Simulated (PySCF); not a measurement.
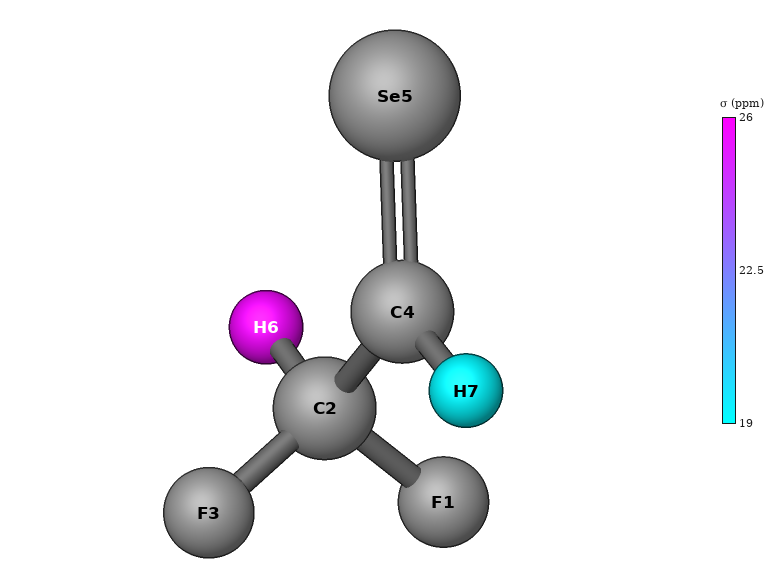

Atoms are coloured by their isotropic NMR shieldings (H only, the others grey). Computed geometry: PBE0-D3(BJ)/def2-SVP optimisation. No frequency run is at hand to confirm it as a minimum. Method: GIAO PBE0/pcSseg-1 NMR shielding, non-relativistic, gas phase (PySCF 2.14.0).

List the isotropic NMR shieldings of the H atoms.

```csv
atom,σ (ppm)
H6,25.68
H7,19.20
```

Time and hardware: the PBE0/pcSseg-1 NMR shielding run behind this (7 atoms in its input) took 7.9 s (wall time) on one thread (processor not recorded).
